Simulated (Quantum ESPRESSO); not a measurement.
**Run report: RuS, single-point calculation (part 1 of 4)**

RuS (P-6m2, 4 atoms in the cell), computed with Kohn-Sham DFT of a periodic cell, PBE, DFT+U, JTH 2.0 PBE, spin-polarised (Quantum ESPRESSO 7.5).

The structure was built on a prototype by a generator; it need not be a known phase.

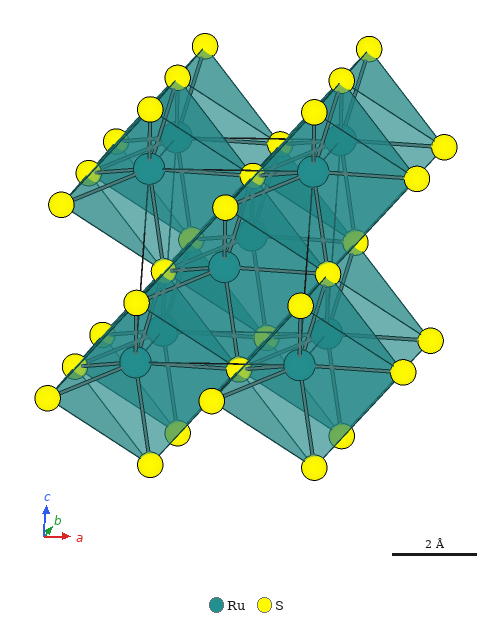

The structure as given in the input (polyhedral view of the cell of the calculation, seen slightly off an axis; polyhedra are completed across the faces of the cell).

Input
```
&CONTROL
  calculation = 'scf'
  prefix = 'pwscf'
  outdir = './tmp'
  pseudo_dir = './pseudo'
  tprnfor = .true.
  disk_io = 'low'
/
&SYSTEM
  ibrav = 0
  nat = 4
  ntyp = 4
  ecutwfc = 36
  ecutrho = 216
  nbnd = 34
  occupations = 'smearing'
  smearing = 'gaussian'
  degauss = 0.00367493
  nspin = 2
  starting_magnetization(1) = 0.25
  starting_magnetization(2) = 0
  starting_magnetization(3) = -0.25
  starting_magnetization(4) = -0
  nosym = .true.
/
&ELECTRONS
  conv_thr = 1d-06
  electron_maxstep = 100
  mixing_beta = 0.3
  mixing_ndim = 12
  startingpot = 'file'
  mixing_fixed_ns = 12
/
ATOMIC_SPECIES
Ru1  101.0700 Ru.GGA_PBE-JTH.UPF
S1    32.0600 S.GGA_PBE-JTH.UPF
Ru2  101.0700 Ru.GGA_PBE-JTH.UPF
S2    32.0600 S.GGA_PBE-JTH.UPF
CELL_PARAMETERS angstrom
   3.3689683200    0.0000000000    3.2879461700
  -1.6844841600    2.9176121500    0.0000000000
  -3.3689683200    0.0000000000    3.2879461700
ATOMIC_POSITIONS crystal
Ru1    0.0000000000    0.0000000000    0.0000000000
S1     0.5833333333    0.3333333333    0.9166666667
Ru2    0.5000000000    0.0000000000    0.5000000000
S2     0.0833333333    0.3333333333    0.4166666667
K_POINTS automatic
4 4 4 0 0 0
HUBBARD {ortho-atomic}
U Ru1-4d 4.0
U Ru2-4d 4.0
```

File pp_density.in
```
&INPUTPP
  prefix = 'pwscf'
  outdir = './tmp'
  filplot = 'density.dat'
  plot_num = 0
/
&PLOT
  nfile = 1
  filepp(1) = 'density.dat'
  iflag = 3
  output_format = 6
  fileout = 'density.cube'
/
```

File pp_potential.in
```
&INPUTPP
  prefix = 'pwscf'
  outdir = './tmp'
  filplot = 'potential.dat'
  plot_num = 11
/
&PLOT
  nfile = 1
  filepp(1) = 'potential.dat'
  iflag = 3
  output_format = 6
  fileout = 'potential.cube'
/
```

File pp_spin.in
```
&INPUTPP
  prefix = 'pwscf'
  outdir = './tmp'
  filplot = 'spin.dat'
  plot_num = 6
/
&PLOT
  nfile = 1
  filepp(1) = 'spin.dat'
  iflag = 3
  output_format = 6
  fileout = 'spin.cube'
/
```

File start.in
```
&CONTROL
  calculation = 'scf'
  prefix = 'pwscf'
  outdir = './tmp'
  pseudo_dir = './pseudo'
  disk_io = 'nowf'
/
&SYSTEM
  ibrav = 0
  nat = 4
  ntyp = 4
  ecutwfc = 36
  ecutrho = 216
  nbnd = 34
  occupations = 'smearing'
  smearing = 'gaussian'
  degauss = 0.00367493
  nspin = 2
  starting_magnetization(1) = 0.25
  starting_magnetization(2) = 0
  starting_magnetization(3) = -0.25
  starting_magnetization(4) = -0
  nosym = .true.
/
&ELECTRONS
  conv_thr = 1d-06
  electron_maxstep = 1
  mixing_beta = 0.3
  mixing_ndim = 12
  scf_must_converge = .false.
/
ATOMIC_SPECIES
Ru1  101.0700 Ru.GGA_PBE-JTH.UPF
S1    32.0600 S.GGA_PBE-JTH.UPF
Ru2  101.0700 Ru.GGA_PBE-JTH.UPF
S2    32.0600 S.GGA_PBE-JTH.UPF
CELL_PARAMETERS angstrom
   3.3689683200    0.0000000000    3.2879461700
  -1.6844841600    2.9176121500    0.0000000000
  -3.3689683200    0.0000000000    3.2879461700
ATOMIC_POSITIONS crystal
Ru1    0.0000000000    0.0000000000    0.0000000000
S1     0.5833333333    0.3333333333    0.9166666667
Ru2    0.5000000000    0.0000000000    0.5000000000
S2     0.0833333333    0.3333333333    0.4166666667
K_POINTS automatic
4 4 4 0 0 0
HUBBARD {ortho-atomic}
U Ru1-4d 4.0
U Ru2-4d 4.0
```

Machine: 1 thread of Arm Neoverse V1, 24 GiB of memory available, shared host.

Launch command:
```bash
OMP_NUM_THREADS=1 pw.x -in start.in > start.out
cp occup.txt tmp/pwscf.save/occup.txt
OMP_NUM_THREADS=1 pw.x -in pw.in > pw.out
OMP_NUM_THREADS=1 pp.x -in pp_density.in > pp_density.out
OMP_NUM_THREADS=1 pp.x -in pp_potential.in > pp_potential.out
OMP_NUM_THREADS=1 pp.x -in pp_spin.in > pp_spin.out
```

Log
```
This program is part of the open-source Quantum ESPRESSO suite
     for quantum simulation of materials; please cite
         "P. Giannozzi et al., J. Phys.:Condens. Matter 21 395502 (2009);
         "P. Giannozzi et al., J. Phys.:Condens. Matter 29 465901 (2017);
         "P. Giannozzi et al., J. Chem. Phys. 152 154105 (2020);
          URL
     in publications or presentations arising from this work. More details at

     file Ru.GGA_PBE-JTH.UPF: wavefunction(s)  5S 4P 0P 4D 0D renormalized
     file S.GGA_PBE-JTH.UPF: wavefunction(s)  3S 0S 3P 0P renormalized
     file Ru.GGA_PBE-JTH.UPF: wavefunction(s)  5S 4P 0P 4D 0D renormalized
     file S.GGA_PBE-JTH.UPF: wavefunction(s)  3S 0S 3P 0P renormalized

     G-vector sticks info
     --------------------
     sticks:   dense  smooth     PW     G-vecs:    dense   smooth      PW
     Sum         897     603    193                23351    12683    2375

     Using Slab Decomposition

     bravais-lattice index     =            0
     lattice parameter (alat)  =       8.8959  a.u.
     unit-cell volume          =     436.1901 (a.u.)^3
     number of atoms/cell      =            4
     number of atomic types    =            4
     number of electrons       =        44.00
     number of Kohn-Sham states=           34
     kinetic-energy cutoff     =      36.0000  Ry
     charge density cutoff     =     216.0000  Ry
     scf convergence threshold =      1.0E-06
     mixing beta               =       0.3000
     number of iterations used =           12  plain     mixing
     Exchange-correlation= SLA PW PBX PBC
                           (   1   4   3   4   0   0   0)
     Hubbard projectors: ortho-atomic
     Hubbard parameters of DFT+U (Dudarev formulation) in eV:
     U(Ru1-4d) =  4.0000
     U(Ru2-4d) =  4.0000

     Internal variables: lda_plus_u =T, lda_plus_u_kind = 0

     Internal variables: orbital_resolved =F, hub_pot_fix =F, apply_U = F

     celldm(1)=   8.895882  celldm(2)=   0.000000  celldm(3)=   0.000000
     celldm(4)=   0.000000  celldm(5)=   0.000000  celldm(6)=   0.000000

     crystal axes: (cart. coord. in units of alat)
               a(1) = (   0.715660   0.000000   0.698449 )
               a(2) = (  -0.357830   0.619780   0.000000 )
               a(3) = (  -0.715660   0.000000   0.698449 )

     reciprocal axes: (cart. coord. in units 2 pi/alat)
               b(1) = (  0.698656  0.403369  0.715872 )
               b(2) = (  0.000000  1.613476 -0.000000 )
               b(3) = ( -0.698656 -0.403369  0.715872 )

     PseudoPot. # 1 for Ru read from file:
     Ru.GGA_PBE-JTH.UPF
     Pseudo is Projector augmented-wave + core cor, Zval = 16.0
     Generated using ATOMPAW code
     Shape of augmentation charge: SINC**2
     Using radial grid of 1080 points,  6 beta functions with:
                l(1) =   0
                l(2) =   0
                l(3) =   1
                l(4) =   1
                l(5) =   2
                l(6) =   2
     Q(r) pseudized with 0 coefficients

     PseudoPot. # 2 for S  read from file:
     S.GGA_PBE-JTH.UPF
     Pseudo is Projector augmented-wave + core cor, Zval =  6.0
     Generated using ATOMPAW code
     Shape of augmentation charge: SINC**2
     Using radial grid of  999 points,  4 beta functions with:
                l(1) =   0
                l(2) =   0
                l(3) =   1
                l(4) =   1
     Q(r) pseudized with 0 coefficients

     PseudoPot. # 3 for Ru read from file:
     Ru.GGA_PBE-JTH.UPF
     Pseudo is Projector augmented-wave + core cor, Zval = 16.0
     Generated using ATOMPAW code
     Shape of augmentation charge: SINC**2
     Using radial grid of 1080 points,  6 beta functions with:
                l(1) =   0
                l(2) =   0
                l(3) =   1
                l(4) =   1
                l(5) =   2
                l(6) =   2
     Q(r) pseudized with 0 coefficients

     PseudoPot. # 4 for S  read from file:
     S.GGA_PBE-JTH.UPF
     Pseudo is Projector augmented-wave + core cor, Zval =  6.0
     Generated using ATOMPAW code
     Shape of augmentation charge: SINC**2
     Using radial grid of  999 points,  4 beta functions with:
                l(1) =   0
                l(2) =   0
                l(3) =   1
                l(4) =   1
     Q(r) pseudized with 0 coefficients

     atomic species   valence    mass     pseudopotential
     Ru1              16.00   101.07000     Ru( 1.00)
     S1                6.00    32.06000     S ( 1.00)
     Ru2              16.00   101.07000     Ru( 1.00)
     S2                6.00    32.06000     S ( 1.00)

     Starting magnetic structure
     atomic species   magnetization
     Ru1             0.250
     S1              0.000
     Ru2            -0.250
     S2             -0.000

     No symmetry found

   Cartesian axes

     site n.     atom                  positions (alat units)
         1        Ru1    tau(   1) = (   0.0000000   0.0000000   0.0000000  )
         2        S1     tau(   2) = (  -0.3578300   0.2065933   1.0476731  )
         3        Ru2    tau(   3) = (   0.0000000   0.0000000   0.6984488  )
         4        S2     tau(   4) = (  -0.3578300   0.2065933   0.3492244  )

     number of k points=    36  Gaussian smearing, width (Ry)=  0.0037
                       cart. coord. in units 2pi/alat
        k(    1) = (   0.0000000   0.0000000   0.0000000), wk =   0.0156250
        k(    2) = (  -0.1746639  -0.1008423   0.1789680), wk =   0.0312500
        k(    3) = (   0.3493279   0.2016845  -0.3579361), wk =   0.0156250
        k(    4) = (   0.0000000   0.4033691   0.0000000), wk =   0.0312500
        k(    5) = (  -0.1746639   0.3025268   0.1789680), wk =   0.0312500
        k(    6) = (   0.3493279   0.6050536  -0.3579361), wk =   0.0312500
        k(    7) = (   0.1746639   0.5042113  -0.1789680), wk =   0.0312500
        k(    8) = (   0.0000000  -0.8067381   0.0000000), wk =   0.0156250
        k(    9) = (  -0.1746639  -0.9075804   0.1789680), wk =   0.0312500
        k(   10) = (   0.3493279  -0.6050536  -0.3579361), wk =   0.0156250
        k(   11) = (   0.1746639   0.1008423   0.1789680), wk =   0.0312500
        k(   12) = (   0.0000000   0.0000000   0.3579361), wk =   0.0312500
        k(   13) = (   0.5239918   0.3025268  -0.1789680), wk =   0.0312500
        k(   14) = (   0.3493279   0.2016845   0.0000000), wk =   0.0312500
        k(   15) = (   0.1746639   0.5042113   0.1789680), wk =   0.0312500
        k(   16) = (   0.0000000   0.4033691   0.3579361), wk =   0.0312500
        k(   17) = (   0.5239918   0.7058959  -0.1789680), wk =   0.0312500
        k(   18) = (   0.3493279   0.6050536   0.0000000), wk =   0.0312500
        k(   19) = (   0.1746639  -0.7058959   0.1789680), wk =   0.0312500
        k(   20) = (   0.0000000  -0.8067381   0.3579361), wk =   0.0312500
        k(   21) = (   0.5239918  -0.5042113  -0.1789680), wk =   0.0312500
        k(   22) = (   0.3493279  -0.6050536   0.0000000), wk =   0.0312500
        k(   23) = (   0.1746639  -0.3025268   0.1789680), wk =   0.0312500
        k(   24) = (   0.0000000  -0.4033691   0.3579361), wk =   0.0312500
        k(   25) = (   0.5239918  -0.1008423  -0.1789680), wk =   0.0312500
        k(   26) = (   0.3493279  -0.2016845   0.0000000), wk =   0.0312500
        k(   27) = (  -0.3493279  -0.2016845  -0.3579361), wk =   0.0156250
        k(   28) = (  -0.5239918  -0.3025268  -0.1789680), wk =   0.0312500
        k(   29) = (   0.0000000   0.0000000  -0.7158721), wk =   0.0156250
        k(   30) = (  -0.3493279   0.2016845  -0.3579361), wk =   0.0312500
        k(   31) = (  -0.5239918   0.1008423  -0.1789680), wk =   0.0312500
        k(   32) = (   0.0000000   0.4033691  -0.7158721), wk =   0.0312500
        k(   33) = (  -0.1746639   0.3025268  -0.5369041), wk =   0.0312500
        k(   34) = (  -0.3493279  -1.0084227  -0.3579361), wk =   0.0156250
        k(   35) = (  -0.5239918  -1.1092649  -0.1789680), wk =   0.0312500
        k(   36) = (   0.0000000  -0.8067381  -0.7158721), wk =   0.0156250

     Dense  grid:    23351 G-vectors     FFT dimensions: (  45,  30,  45)

     Smooth grid:    12683 G-vectors     FFT dimensions: (  36,  25,  36)

     Check: negative core charge=   -0.000008
     Generating pointlists ...
     new r_m :   0.2232 (alat units)  1.9852 (a.u.) for type    1
     new r_m :   0.2232 (alat units)  1.9852 (a.u.) for type    2
     new r_m :   0.2232 (alat units)  1.9852 (a.u.) for type    3
     new r_m :   0.2232 (alat units)  1.9852 (a.u.) for type    4

     The initial density is read from file :
     ./tmp/pwscf.save/charge-density

     negative rho (up, down):  6.339E-02 6.328E-02
     Number of Hubbard iterations with fixed ns = 12

     STARTING HUBBARD OCCUPATIONS:

     =================== HUBBARD OCCUPATIONS ===================
     ------------------------ ATOM    1 ------------------------
     Tr[ns(  1)] (up, down, total) =   5.00000  1.00010  6.00010
     Atomic magnetic moment for atom   1 =   3.99990
     SPIN  1
     eigenvalues:
       1.000  1.000  1.000  1.000  1.000
     eigenvectors (columns):
       1.000  0.000  0.000  0.000  0.000
       0.000  1.000  0.000  0.000  0.000
       0.000  0.000  1.000  0.000  0.000
       0.000  0.000  0.000  1.000  0.000
       0.000  0.000  0.000  0.000  1.000
     occupation matrix ns (before diag.):
       1.000  0.000  0.000  0.000  0.000
       0.000  1.000  0.000  0.000  0.000
       0.000  0.000  1.000  0.000  0.000
       0.000  0.000  0.000  1.000  0.000
       0.000  0.000  0.000  0.000  1.000
     SPIN  2
     eigenvalues:
      -0.000  0.000  0.000  0.000  1.000
     eigenvectors (columns):
       0.222 -0.435  0.216 -0.081 -0.841
       0.176 -0.432 -0.326 -0.780  0.261
       0.002 -0.500 -0.657  0.564  0.036
      -0.888  0.054 -0.254 -0.226 -0.306
      -0.363 -0.610  0.592  0.128  0.359
     occupation matrix ns (before diag.):
       0.708 -0.220 -0.030  0.257 -0.302
      -0.220  0.068  0.009 -0.080  0.094
      -0.030  0.009  0.001 -0.011  0.013
       0.257 -0.080 -0.011  0.093 -0.110
      -0.302  0.094  0.013 -0.110  0.129
     ------------------------ ATOM    3 ------------------------
     Tr[ns(  3)] (up, down, total) =   0.99990  5.00000  5.99990
     Atomic magnetic moment for atom   3 =  -4.00010
     SPIN  1
     eigenvalues:
      -0.000 -0.000 -0.000  0.000  1.000
     eigenvectors (columns):
       0.370 -0.707  0.220  0.560 -0.025
      -0.280 -0.059  0.105  0.111  0.946
      -0.570 -0.244  0.714 -0.221 -0.238
      -0.667 -0.040 -0.445  0.556 -0.216
      -0.121 -0.660 -0.482 -0.562  0.043
     occupation matrix ns (before diag.):
       0.001 -0.024  0.006  0.005 -0.001
      -0.024  0.895 -0.225 -0.204  0.040
       0.006 -0.225  0.056  0.051 -0.010
       0.005 -0.204  0.051  0.046 -0.009
      -0.001  0.040 -0.010 -0.009  0.002
     SPIN  2
     eigenvalues:
       1.000  1.000  1.000  1.000  1.000
     eigenvectors (columns):
       1.000  0.000  0.000  0.000  0.000
       0.000  1.000  0.000  0.000  0.000
       0.000  0.000  1.000  0.000  0.000
       0.000  0.000  0.000  1.000  0.000
       0.000  0.000  0.000  0.000  1.000
     occupation matrix ns (before diag.):
       1.000  0.000  0.000  0.000  0.000
       0.000  1.000  0.000  0.000  0.000
       0.000  0.000  1.000  0.000  0.000
       0.000  0.000  0.000  1.000  0.000
       0.000  0.000  0.000  0.000  1.000

     Number of occupied Hubbard levels =   12.0000

     Atomic wfc used for Hubbard projectors are orthogonalized

     Starting wfcs are   52 randomized atomic wfcs

     Self-consistent Calculation
```

The PBE+U single point behind this (4 atoms in its input) took 2.2 min of wall time on one thread of Arm Neoverse V1. The machine was shared, so the time is rough.
